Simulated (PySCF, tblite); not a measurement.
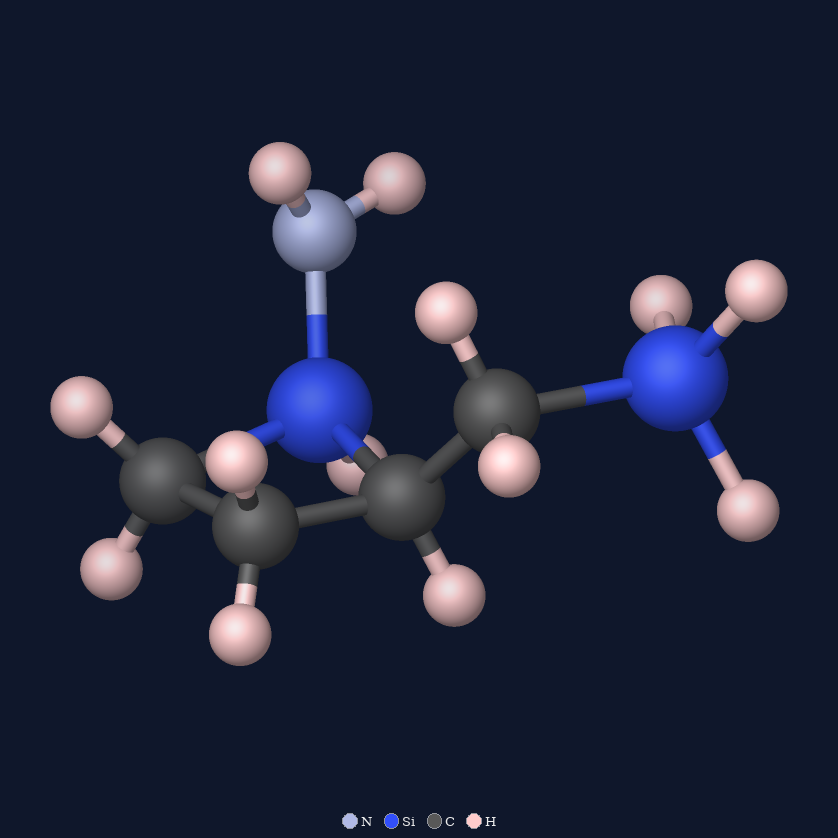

The computed structure is the end point of a GFN2-xTB optimisation. A GFN2-xTB frequency run at this geometry shows a minimum.

Identify the structure.

Formula C₄H₁₃NSi₂. As SMILES it reads `N[Si@@H]1CC[C@@H]1C[SiH3]`. Independent rings (smallest set): 1 of 4 members. Among its groups: Si–H bond, Si–N bond. This geometry has C1 symmetry. Coordination, clear cases only: 2 C tetrahedral; 1 Si tetrahedral.

The parts below concern this one geometry. Atoms keep their numbers from picture to picture.

### Bond orders

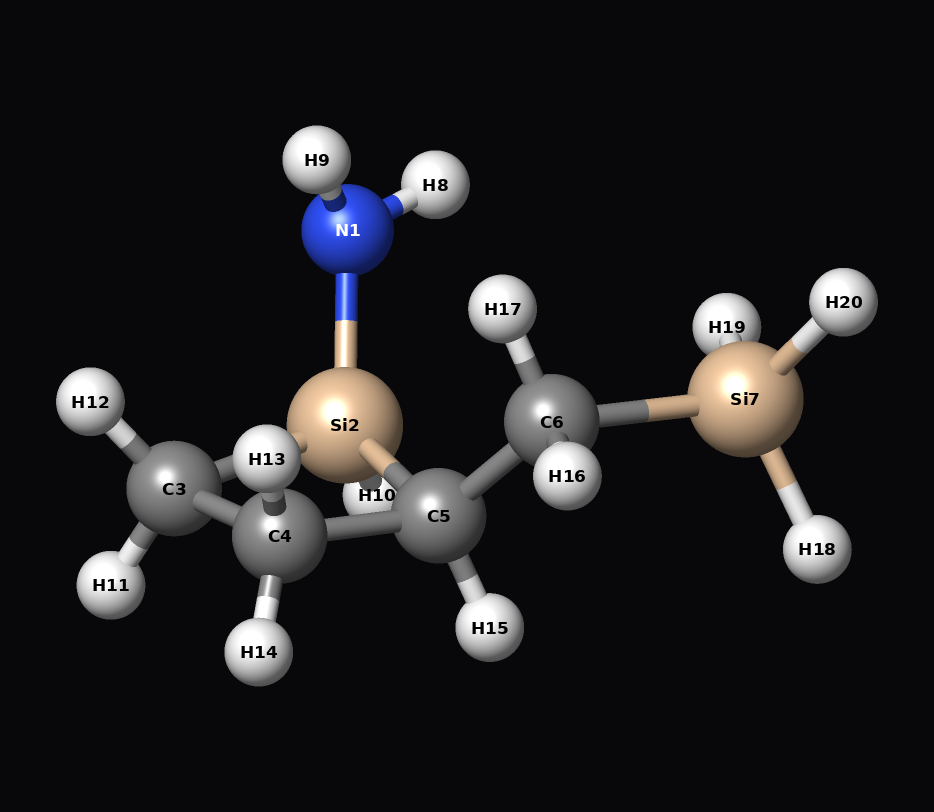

Every bond is drawn as one stick. A GFN2-xTB frequency run at this geometry shows a minimum. Method: PBE0/pcSseg-1 (PySCF 2.14.0).

> Which bond between heavy atoms has the lowest Mayer bond order?

Si2–C5, 0.81, at 1.926 Å.

List the Mayer bond orders of N1–Si2, Si2–C3, Si2–C5, C3–C4, C4–C5, C5–C6, C6–Si7 (bonds between heavy atoms, one of each equivalent set).

```json
{"bond": "N1–Si2", "Mayer order": "1.08", "length (Å)": "1.723"}
{"bond": "Si2–C3", "Mayer order": "0.92", "length (Å)": "1.907"}
{"bond": "Si2–C5", "Mayer order": "0.81", "length (Å)": "1.926"}
{"bond": "C3–C4", "Mayer order": "1.01", "length (Å)": "1.543"}
{"bond": "C4–C5", "Mayer order": "0.98", "length (Å)": "1.548"}
{"bond": "C5–C6", "Mayer order": "1.02", "length (Å)": "1.525"}
{"bond": "C6–Si7", "Mayer order": "0.93", "length (Å)": "1.896"}
```

### Ring current

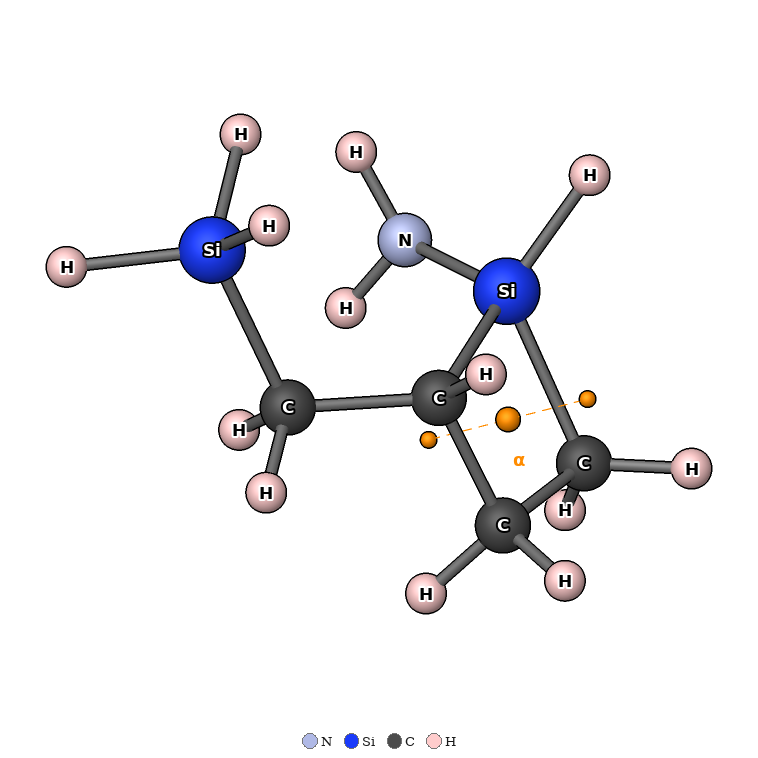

The small points mark where nucleus-independent chemical shifts (NICS) were computed: at the centre of each lettered ring and 1 Å above and below it. A GFN2-xTB frequency run at this geometry shows a minimum. Method: GIAO PBE0/pcSseg-1 NMR shielding, non-relativistic, gas phase (PySCF 2.14.0).

Give NICS(0), NICS(1) and the out-of-plane component NICS(1)zz for each ring (means of the two sides).

```tsv
ring	members	NICS(0)	NICS(1)	NICS(1)zz
α	C3Si	0.6	−0.9	4.1
```

Values in ppm.

### Electronic properties

A GFN2-xTB frequency run at this geometry shows a minimum. Level of theory: PBE0/pcSseg-1, gas phase (PySCF 2.14.0).

Computed properties:

- dipole moment: 0.95 D
- HOMO energy (Kohn–Sham orbital): −6.90 eV
- LUMO energy (Kohn–Sham orbital): 0.50 eV
- HOMO–LUMO gap: 7.41 eV

The geometry is semi-empirical. Around Si such bond lengths and angles can be off by a tenth of an ångström or more and by several degrees, and values that hang on the shape move with them.

Wall-clock times with 20 atoms in the input: PBE0/pcSseg-1 NMR shielding in PySCF, 53 s, on one thread of Intel Xeon Platinum 8259CL. The times give a sense of scale. The hosts were shared, so the times are rough.
